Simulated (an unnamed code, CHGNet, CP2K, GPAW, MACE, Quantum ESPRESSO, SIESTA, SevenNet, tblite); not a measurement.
**GPAW runs on BeSe(110)/BP(110) interface (50 atoms)**

Aim: run BeSe(110)/BP(110) interface (50 atoms) in GPAW and see how near its forces come to a plane-wave reference.

Program: GPAW 26.7.0. Level of theory: the method is named at each step. Results are calculated unless marked as measured.

## (1) Set-up

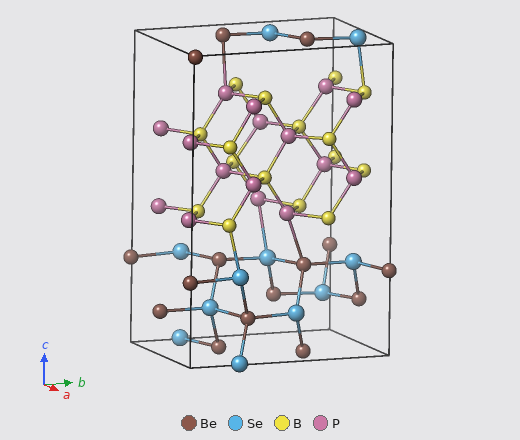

The cell as given, from the side, with the c axis up (beryllium brown, selenium blue, boron yellow, phosphorus pink). Bonds to atoms that aren't drawn are left out. Some periodic images of atoms are drawn too.

The cell holds 50 atoms: 9 Be, 9 Se, 16 B and 16 P. Its edges and angles: a = 6.294 Å, b = 8.901 Å, c = 13.071 Å, α = 90.0°, β = 90.0°, γ = 90.0°. Zinc-blende BeSe(110), 3 repeat layers, 3 surface cells, strained +0.00 and -0.00 %; zinc-blende BP(110), 4 layers, 4 cells, -1.93 and -1.93 %; outer planes 2.26 Å apart and 2.29 Å at the second interface of the periodic stack; not relaxed, displaced by a Gaussian of 0.02 Å. Then every atom was moved at random, 0.03 Å r.m.s. a Cartesian component. Regions: BeSe, 18 atoms (9 Be and 9 Se); BP, 32 atoms (16 B and 16 P). The structure's axis is c.

The yardstick, on the same geometry:

```
method                 : Kohn-Sham DFT, PBE, SSSP efficiency 1.3.0 pseudopotentials, plane waves (Quantum ESPRESSO 7.5); sssp-pbe-1.3.0-efficiency, cutoffs 45/360 Ry, Γ point
r.m.s. force component : 0.9546 eV/Å
longest force          : 3.843 eV/Å
pressure               : 2.19 GPa
time                   : 1.7 min on 2 MPI ranks of Intel Xeon Platinum 8559C (Emerald Rapids), shared host
CPU time               : 3.4 min
```

## (2) PBE, LCAO dzp, h 0.2 Å

Method: Kohn-Sham DFT, PBE, PAW, atomic orbitals (dzp).

Input file run.py:

```python
import numpy as np
from ase.io import read
from gpaw import GPAW, FermiDirac

atoms = read("structure.xyz")
atoms.calc = GPAW(
    mode="lcao",
    basis="dzp",
    h=0.2,
    xc="PBE",
    kpts={"size": (1, 1, 1), "gamma": True},
    occupations=FermiDirac(0.05),
    maxiter=200,
    symmetry={"point_group": False},
    txt="gpaw.txt",
)
energy = atoms.get_potential_energy(force_consistent=True)
forces = atoms.get_forces()
print(f"energy {energy:.6f} eV")
print("forces (eV/A)")
for i, (a, f) in enumerate(zip(atoms, forces)):
    print(f"{i:4d} {a.symbol:2s} {f[0]:10.5f} {f[1]:10.5f} {f[2]:10.5f}")
print(f"Fermi level {atoms.calc.get_fermi_level():.4f} eV")
for k in range(len(atoms.calc.get_ibz_k_points())):
    for s in range(atoms.calc.get_number_of_spins()):
        e = atoms.calc.get_eigenvalues(kpt=k, spin=s)
        n = np.searchsorted(e, atoms.calc.get_fermi_level())
        print(f"k {k} spin {s} levels about the Fermi level:", np.round(e[max(n - 6, 0):n], 4).tolist(), "|", np.round(e[n:n + 6], 4).tolist())
```

Input file structure.xyz:

```xyz
50
Lattice="6.29400 0.00000 0.00000 0.00000 8.90100 0.00000 0.00000 0.00000 13.07122" Properties=species:S:1:pos:R:3 pbc="T T T"
Be 4.24046 5.92299 0.01176
Se 2.10333 5.16035 13.02429
Be 1.05443 5.92237 1.84343
Se 5.26676 5.15688 1.82304
Be 4.17494 5.93020 3.62583
Se 2.08999 5.19169 3.58949
Be 2.18641 3.01468 13.07109
Se 0.00151 2.21039 0.04993
Be 5.24158 3.00311 1.72802
Se 3.18948 2.18146 1.86513
Be 2.11063 3.01940 3.63903
Se 6.28519 2.20237 3.66582
Be 6.25189 0.06667 13.02390
Se 4.25009 8.18883 13.01580
Be 3.12176 8.87065 1.83154
Se 1.06004 8.12305 1.77507
Be 6.27298 8.86709 3.56034
Se 4.22397 8.12902 3.63040
B 6.13105 6.17738 5.89329
P 4.53357 0.60812 5.86310
B 4.57007 8.40050 7.49020
P 6.07742 7.32641 7.50066
B 6.06351 6.19465 9.20384
P 4.53155 0.63802 9.11430
B 4.55069 8.39053 10.75866
P 6.07661 7.28609 10.78493
B 3.02200 6.19590 5.87094
P 1.37555 0.58978 5.89721
B 1.41508 8.44206 7.50732
P 2.90833 7.34119 7.52392
B 3.01778 6.12798 9.18881
P 1.33905 0.65431 9.15378
B 1.44277 8.39720 10.83343
P 3.01552 7.31653 10.81016
B 6.08082 1.76071 5.83159
P 4.45452 5.03387 5.88153
B 4.53640 3.97261 7.44785
P 6.10619 2.81548 7.49347
B 6.14068 1.72902 9.12162
P 4.47510 5.04829 9.11940
B 4.49612 3.96602 10.78559
P 6.04696 2.81343 10.75722
B 2.91488 1.69057 5.89002
P 1.37763 5.04295 5.95290
B 1.35371 3.91119 7.56000
P 2.90575 2.81886 7.51216
B 2.94849 1.74638 9.11495
P 1.35692 5.09956 9.16515
B 1.35585 3.98008 10.80323
P 2.91658 2.87128 10.77278
```

Run with:

```bash
$ OMP_NUM_THREADS=1 python run.py > output.txt
```

What it wrote:

```text
energy -242.357013 eV
forces (eV/A)
   0 Be   -0.13625   -0.20178   -1.41005
   1 Se   -0.46174    0.05065   -0.64094
   2 Be   -0.53317    0.14529   -0.67506
   3 Se    0.17095    0.24852   -0.08048
   4 Be    0.02553   -0.63178    1.07085
   5 Se    0.07891    0.14723   -1.05781
   6 Be    0.20524   -1.01692   -0.45349
   7 Se    0.93765   -0.03318   -0.21939
   8 Be   -0.98110   -0.09082    0.87667
   9 Se    0.01497    0.00425   -0.33503
  10 Be    0.27160   -1.02810    1.07158
  11 Se    0.40384    0.48683    0.80594
  12 Be    1.28432   -0.64015   -0.49406
  13 Se    0.01093    0.67560    0.66050
  14 Be   -0.16306    0.51801   -0.30893
  15 Se    0.23489    0.00806   -0.00204
  16 Be    0.99509    0.15107    0.49366
  17 Se   -0.09975    0.00009    0.33709
  18 B    -1.29928   -1.30245    1.31180
  19 P    -1.36061    1.70909    0.93991
  20 B    -1.48472    0.38789   -0.07423
  21 P     1.88653   -0.92065   -0.04554
  22 B    -0.27110   -0.31316   -1.15580
  23 P     0.13240    0.45018    1.39809
[...]
42 B     0.31817    0.03225   -0.45488
  43 P     0.86879    1.43583    0.57894
  44 B     0.43514    0.33454    0.05318
  45 P     1.24274    0.37279   -1.10088
  46 B    -0.42073   -0.22064    0.63198
  47 P    -0.26717    0.11802    0.58909
  48 B    -0.00883   -0.85998   -1.09526
  49 P     0.23730    0.48914    1.79895
Fermi level 6.7071 eV
k 0 spin 0 levels about the Fermi level: [5.7049, 5.9767, 6.2606, 6.3391, 6.5851, 6.6902] | [6.7515, 6.7803, 6.9092, 7.1355, 7.4333, 7.7044]
```

gpaw.txt:

```text
Input parameters:
  mode=LCAO(),
  basis={'default': 'dzp'},
  h=0.2,
  kpts=MonkhorstPack(size=(1, 1, 1), gamma=True),
  maxiter=200,
  occupations=Occupations(name='fermi-dirac', width=0.05, fixmagmom=False),
  symmetry=Symmetry(point_group=False),
  xc=XC(name='PBE')
Unit cell  # Å
| periodic |        x |        y |         z |   lengths |    angles |
|----------|----------|----------|-----------|-----------|-----------|
|      yes | 6.294000 | 0.000000 |  0.000000 |  6.294000 | 90.000000 |
|      yes | 0.000000 | 8.901000 |  0.000000 |  8.901000 | 90.000000 |
|      yes | 0.000000 | 0.000000 | 13.071220 | 13.071220 | 90.000000 |
Number of symmetries: 1
Symmetry operations  # r_c * U_cc + t_c -> r_c
|   | kind |            matrix            |
|---|------|------------------------------|
| 0 |  E   |  1, 0, 0,  0, 1, 0,  0, 0, 1 |
BZ-sampling:
  Number of BZ points: 1
  Number of IBZ points: 1
  Monkhorst-Pack size: [1, 1, 1]
  Monkhorst-Pack shift: [0, 0, 0]
[... lines left out ...]
  Fermi-Dirac:
[... lines left out ...]
    Stencil: 6*3+1=19 point O(h^6) finite-difference Laplacian
xc functional:
  name: PBE with 2 nearest neighbor stencil
interpolation: tri-quintic # 5. degree polynomial
convergence criteria:
- Maximum [total energy] change in last 3 cyles: 0.0005 eV / valence electron
- Maximum integral of absolute [dens]ity change: 0.0001 electrons / valence electron
- Maximum integral of absolute [eigenst]ate change: 4e-08 eV^2 / valence electron
maximum number of iterations: 200
SCF iterations
|iter     |      energy | eigst |  dens |
|---------|-------------|-------|-------|
|iter:   1| -252.885281 |      c|       |
|iter:   2| -249.482723 |      c| -0.84 |
|iter:   3| -250.549809 |      c| -0.88 |
|iter:   4| -256.701118 |      c| -1.09 |
[...]
|iter:   9| -242.291037 |      c| -1.96 |
|iter:  10| -242.258993 |      c| -2.22 |
|iter:  11| -242.257826c|      c| -2.44 |
|iter:  12| -242.251748c|      c| -2.56 |
|iter:  13| -242.251644c|      c| -2.75 |
|iter:  14| -242.249541c|      c| -3.05 |
|iter:  15| -242.249927c|      c| -3.39 |
|iter:  16| -242.249887c|      c| -3.76 |
|iter:  17| -242.249971c|      c| -4.15c|
Converged in 17 steps
Energy contributions relative to reference atoms: (reference = -758073.905553)
Energy contributions:
  Kinetic:         373.165940
  Coulomb:        -309.452285
  Zero:             -0.280388
  External:          0.000000
  Xc:             -305.576197
  Entropy:          -0.214084
  Spinorbit:         0.000000
  ----------------------------
  Free energy:    -242.357013
  Extrapolated:   -242.249971
dipole moment: (91.696907, 20.556609, 55.916920)  # |e|*Ang
Fermi level: 6.707
Eigenvalues  # (at kpt = [0.000, 0.000, 0.000])
| band index |      eig [eV] | occ [0-2] |
|------------|---------------|-----------|
|          0 |        -8.852 |     2.000 |
|        ... |               |           |
|         92 |         5.513 |     2.000 |
|         93 |         5.593 |     2.000 |
[...]
|        107 |         8.342 |     0.000 |
|        ... |               |           |
|        123 |        10.641 |     0.000 |
Gap: 0.061 eV
Transition (v -> c):
  (s=0, k=0, n=99, [0.00, 0.00, 0.00]) -> (s=0, k=0, n=100, [0.00, 0.00, 0.00])
No difference between direct/indirect transitions
```

Banners, paths, timers and routine set-up lines are dropped from the logs unmarked, and long logs keep their key lines alone; longer cuts are marked.

Compared with the plane-wave run:

```
r.m.s. force component                  : 0.989 eV/Å
r.m.s. difference of force components   : 130.9 meV/Å
longest difference of force vectors     : 432.1 meV/Å
force difference over r.m.s. force      : 13.72 %
slope of forces against the reference's : 1.027
correlation of force components         : 0.9916
```

Length of the force difference by element (eV/Å):

```
element  atoms  mean  most
      B     16  0.18  0.32
     Be      9  0.28  0.43
      P     16  0.19  0.33
     Se      9  0.19  0.26
```

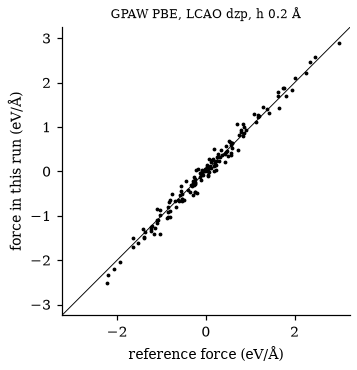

Force components against those of the reference; the line marks equality.

A closer look about Se14, which has 5 bonded neighbours where the commonest count for Se is 4: 9 atoms, nearest first, numbered in the order of the input, with positions taken from that point.

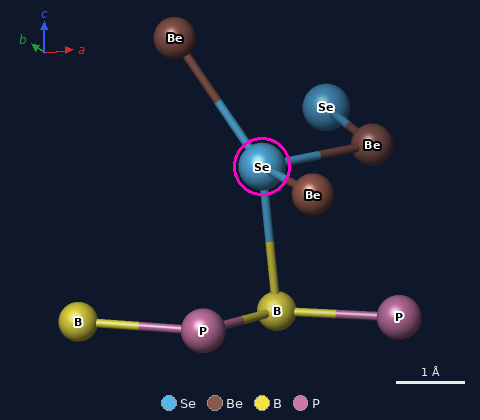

The atoms of the table, within 3.6 Å (arrows a, b, c point along x, y, z); some may hide others; the central atom is ringed.

```
atom      x      y      z  distance (Å)  bonds     Fx     Fy  Fz (eV/Å)
Se14   0.00   0.00   0.00          0.00      5   0.01   0.68       0.66
Be13   2.00   0.78   0.01          2.15      3   1.28  -0.64      -0.49
 Be1  -0.01  -2.27   0.07          2.27      3  -0.14  -0.20      -1.41
 B25   0.30   0.20  -2.26          2.29      4  -0.25  -0.32      -0.81
Be15  -1.13   0.68   1.89          2.30      4  -0.16   0.52      -0.31
 P34  -1.23  -0.87  -2.21          2.67      4  -1.27  -0.54      -1.61
 P26   1.83  -0.90  -2.23          3.02      3   1.70   0.38       0.28
 B33  -2.81   0.21  -2.18          3.56      3  -1.71  -0.64      -0.45
 Se8   2.05   2.92   0.11          3.57      4   0.94  -0.03      -0.22
```

Atoms are counted from 1 here, from 0 in the log.

Forces lie 14 % from the reference's.

## (3) PBE, LCAO szp(dzp), h 0.2 Å

Method: Kohn-Sham DFT, PBE, PAW, atomic orbitals (szp(dzp)).

Edit run.py of step 2 so:

```diff
@@ -7,3 +7,3 @@
     mode="lcao",
-    basis="dzp",
+    basis="szp(dzp)",
     h=0.2,
```

structure.xyz is that of step 2.

What it wrote:

```text
energy -229.981509 eV
forces (eV/A)
   0 Be   -0.18659   -0.15664   -1.74552
   1 Se   -0.42515    0.07957   -0.60416
   2 Be   -0.50087    0.13192   -0.81748
   3 Se    0.25285    0.29825   -0.14853
   4 Be   -0.03903   -0.69076    1.24731
   5 Se    0.26990    0.18479   -1.45504
   6 Be    0.24225   -1.06365   -0.57969
   7 Se    1.05444   -0.08611    0.17778
   8 Be   -1.02425   -0.17998    1.07280
   9 Se    0.05472    0.05028   -0.37037
  10 Be    0.19822   -1.19169    1.37985
  11 Se    0.40802    0.53839    0.38055
  12 Be    1.35885   -0.73859   -0.66389
  13 Se    0.00874    0.61837    1.07319
  14 Be   -0.12171    0.51260   -0.28540
  15 Se    0.26159    0.03187    0.01452
  16 Be    1.11615    0.28231    0.71973
  17 Se   -0.14928   -0.21821    0.15935
  18 B    -1.41678   -1.03291    1.03270
  19 P    -1.49423    1.52234    1.03266
  20 B    -1.59932    0.46612    0.04787
  21 P     1.98892   -1.04546    0.04061
  22 B    -0.34602   -0.20529   -1.25875
  23 P     0.15711    0.43307    1.23156
[...]
42 B     0.30921    0.52297   -0.78746
  43 P     0.94978    1.05292    0.71455
  44 B     0.33641    0.41055    0.30474
  45 P     1.34278    0.29149   -1.13599
  46 B    -0.46520   -0.14639    0.63011
  47 P    -0.20153    0.04906    0.40622
  48 B    -0.02051   -0.40588   -0.82125
  49 P     0.19113    0.11409    2.14700
Fermi level 6.7866 eV
k 0 spin 0 levels about the Fermi level: [5.6287, 5.7249, 5.9326, 6.3278, 6.4363, 6.685] | [6.7916, 6.8201, 6.8355, 6.9612, 7.2488, 7.4939]
```

gpaw.txt:

```text
Input parameters:
  mode=LCAO(),
  basis={'default': 'szp(dzp)'},
  h=0.2,
  kpts=MonkhorstPack(size=(1, 1, 1), gamma=True),
  maxiter=200,
  occupations=Occupations(name='fermi-dirac', width=0.05, fixmagmom=False),
  symmetry=Symmetry(point_group=False),
  xc=XC(name='PBE')
Unit cell  # Å
| periodic |        x |        y |         z |   lengths |    angles |
[... lines left out ...]
  Fermi-Dirac:
[... lines left out ...]
convergence criteria:
- Maximum [total energy] change in last 3 cyles: 0.0005 eV / valence electron
[... lines left out ...]
Converged in 18 steps
[... lines left out ...]
  Free energy:    -229.981509
  Extrapolated:   -229.860521
dipole moment: (91.770036, 20.430218, 55.834005)  # |e|*Ang
Fermi level: 6.787
Eigenvalues  # (at kpt = [0.000, 0.000, 0.000])
| band index |      eig [eV] | occ [0-2] |
|------------|---------------|-----------|
|          0 |        -8.897 |     2.000 |
|        ... |               |           |
|         91 |         5.235 |     2.000 |
|         92 |         5.567 |     2.000 |
[...]
|        106 |         8.126 |     0.000 |
|        ... |               |           |
|        123 |        11.033 |     0.000 |
Gap: 0.107 eV
Transition (v -> c):
  (s=0, k=0, n=98, [0.00, 0.00, 0.00]) -> (s=0, k=0, n=99, [0.00, 0.00, 0.00])
No difference between direct/indirect transitions
```

Compared with the plane-wave run:

```
r.m.s. force component                  : 1.028 eV/Å
r.m.s. difference of force components   : 311.8 meV/Å
longest difference of force vectors     : 1032 meV/Å
force difference over r.m.s. force      : 32.66 %
slope of forces against the reference's : 1.027
correlation of force components         : 0.9533
```

This is a coarse setting, run to see what it loses.

Against the first run (14 %), the force difference from the reference is 33 %, with 405 basis functions against 578: the smaller basis costs accuracy.

## (4) PBE, LCAO dzp, h 0.25 Å

Method: Kohn-Sham DFT, PBE, PAW, atomic orbitals (dzp).

Edit run.py of step 3 so:

```diff
@@ -7,4 +7,4 @@
     mode="lcao",
-    basis="szp(dzp)",
-    h=0.2,
+    basis="dzp",
+    h=0.25,
     xc="PBE",
```

structure.xyz is that of step 3.

What it wrote:

```text
energy -239.536767 eV
forces (eV/A)
   0 Be   -0.13055   -0.19902   -1.41499
   1 Se   -0.47374    0.04620   -0.68300
   2 Be   -0.52400    0.14172   -0.68654
   3 Se    0.15638    0.25212   -0.04092
   4 Be    0.02208   -0.63291    1.07909
   5 Se    0.03773    0.15359   -1.00026
   6 Be    0.20946   -1.01323   -0.45330
   7 Se    0.94618   -0.09731   -0.17587
   8 Be   -0.97388   -0.08681    0.87693
   9 Se    0.02865    0.02759   -0.31197
  10 Be    0.28177   -1.02411    1.07417
  11 Se    0.37605    0.51446    0.76200
[...]
45 P     1.23417    0.36655   -1.11368
  46 B    -0.48183   -0.23247    0.59994
  47 P    -0.28149    0.11934    0.58798
  48 B    -0.06771   -0.87073   -1.10908
  49 P     0.20654    0.49610    1.79800
Fermi level 6.7086 eV
k 0 spin 0 levels about the Fermi level: [5.7057, 5.9777, 6.2613, 6.3403, 6.5861, 6.6921] | [6.7525, 6.7817, 6.9107, 7.1368, 7.4354, 7.7059]
```

gpaw.txt:

```text
Input parameters:
  mode=LCAO(),
  basis={'default': 'dzp'},
  h=0.25,
  kpts=MonkhorstPack(size=(1, 1, 1), gamma=True),
  maxiter=200,
  occupations=Occupations(name='fermi-dirac', width=0.05, fixmagmom=False),
  symmetry=Symmetry(point_group=False),
  xc=XC(name='PBE')
[... lines left out ...]
  Fermi-Dirac:
[... lines left out ...]
convergence criteria:
- Maximum [total energy] change in last 3 cyles: 0.0005 eV / valence electron
[... lines left out ...]
Converged in 17 steps
[... lines left out ...]
  Free energy:    -239.536767
[... lines left out ...]
Fermi level: 6.709
[... lines left out ...]
|          0 |        -8.851 |     2.000 |
|        ... |               |           |
|         92 |         5.514 |     2.000 |
|         93 |         5.594 |     2.000 |
[...]
|        107 |         8.345 |     0.000 |
|        ... |               |           |
|        123 |        10.643 |     0.000 |
Gap: 0.060 eV
Transition (v -> c):
  (s=0, k=0, n=99, [0.00, 0.00, 0.00]) -> (s=0, k=0, n=100, [0.00, 0.00, 0.00])
No difference between direct/indirect transitions
```

Compared with the plane-wave run:

```yaml
r_m_s_force_component: 0.9906 eV/Å
r_m_s_difference_of_force_components: 131.7 meV/Å
longest_difference_of_force_vectors: 435.4 meV/Å
force_difference_over_r_m_s_force: 13.8 %
slope_of_forces_against_the_reference_s: 1.029
correlation_of_force_components: 0.9915
energy_less_the_same_level_run_s: 56.4 meV/atom
r_m_s_force_difference_from_the_same_level_run: 27.22 meV/Å
```

This is a coarse setting, run to see what it loses.

Against the first run (14 %), the force difference from the reference is 14 %: the change moves forces by 27 meV/Å r.m.s., so most of the difference comes from elsewhere.

The forces add up to 0.64 eV/Å instead of zero, usually a sign of too coarse a grid.

(Continued in part 2 of 2.)

[Also dropped from logs without a mark: logging warnings of Python, and SIESTA's first energy breakdown and zero terms.]

[Logs are printed without paths, hosts, clocks, repeated set-up lines and the standing remarks that a program may print on its own settings, such as how far it seeks lower states.]

[Hosts, paths, dates, database ids (printed as entryN), source tags and the programs' standing remarks are cut or masked in the printed files.]
